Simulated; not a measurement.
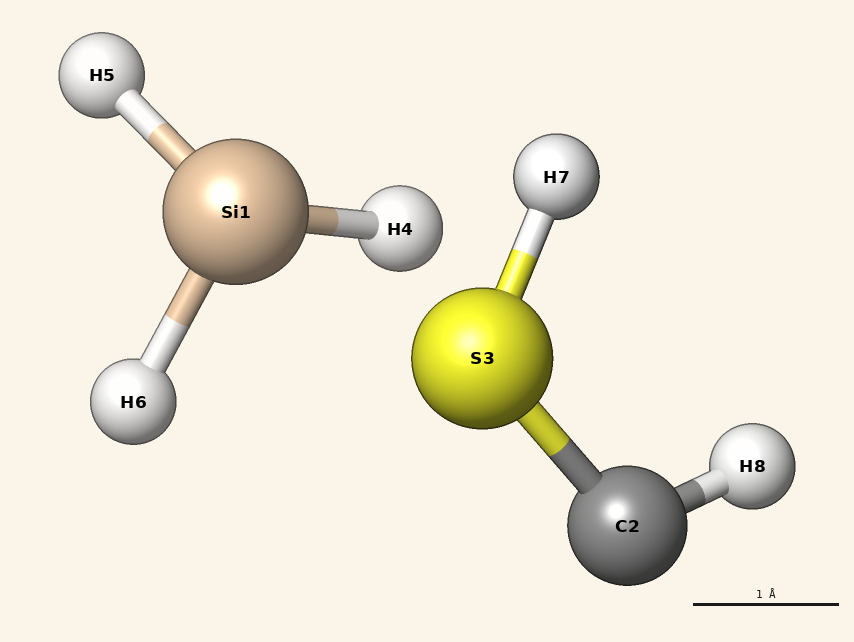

Atoms carry their numbers in the input. Charge −1, singlet. Computed geometry: PBE0-D4/def2-TZVPD optimisation. No frequency run is at hand to confirm it as a minimum.

> Describe the coordination of atom 2.

C2 has 2 neighbours (S3 at 1.62, H8 at 1.10 Å); the arrangement is bent.

> What is the geometry at Si1?

Si1 has 3 neighbours (H4 at 1.52, H5 at 1.54, H6 at 1.52 Å); the arrangement is trigonal pyramidal.

> Describe the coordination of atom 3.

S3 has 2 neighbours (C2 at 1.62, H7 at 1.38 Å); the arrangement is bent.

The PBE0-D4/def2-TZVPD run behind this (8 atoms in its input) took 41 s on 2 threads of Arm Neoverse V2. The host was shared, and the program was a development build.
